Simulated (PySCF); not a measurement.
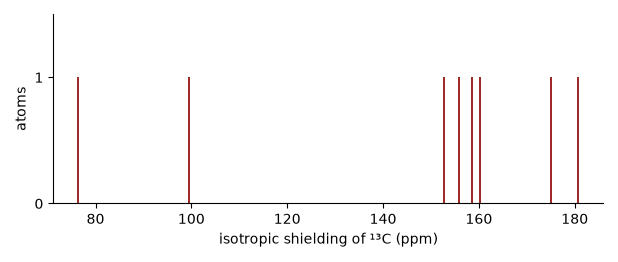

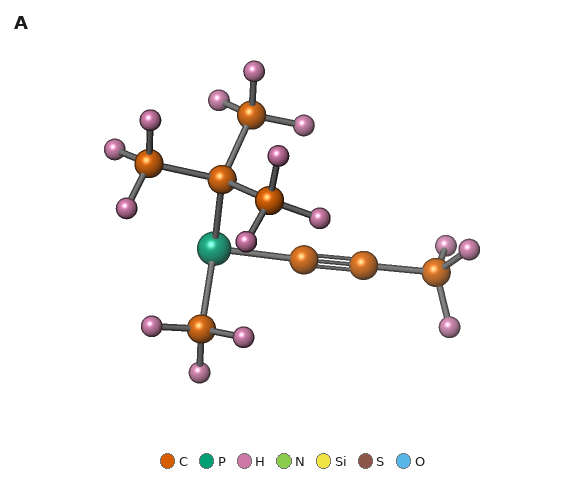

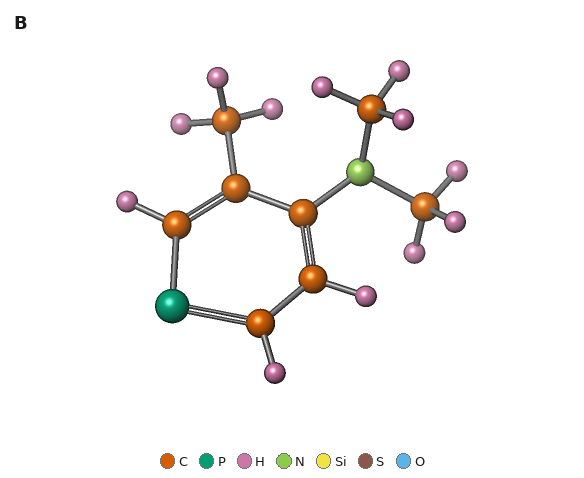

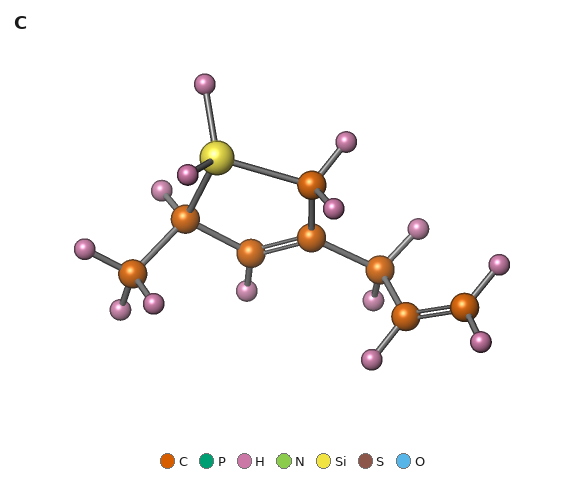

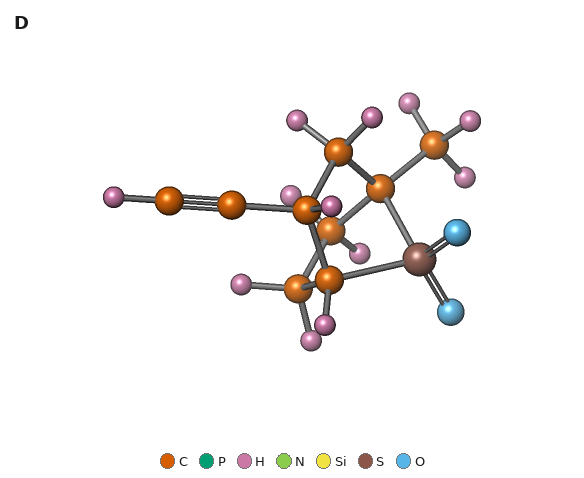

The sticks are computed shieldings of one of the molecules, for one fixed geometry (GFN2-xTB) with near-equal lines merged to their mean. Low shielding means a high chemical shift. Method: GIAO PBE0/pcSseg-1 NMR shielding, non-relativistic, gas phase (PySCF 2.14.0).

> Match the spectrum to a structure.

A, `CC#CP(C)C(C)(C)C`. Its 8 C atoms give lines at 76.4, 99.5, 152.8, 155.8, 158.6, 160.2, 175.1, 180.8 ppm.

The geometry is semi-empirical. Around P, Si such bond lengths and angles can be off by a tenth of an ångström or more and by several degrees, and values that hang on the shape move with them.

Run times: 4 timed runs behind this (PBE0/pcSseg-1 NMR shielding; inputs of 22 to 24 atoms) took 1.9 to 3.3 min of wall time each, on 1 to 2 threads of Arm Neoverse N1 or Intel Xeon at 2.5 GHz. The hosts were shared with other jobs.
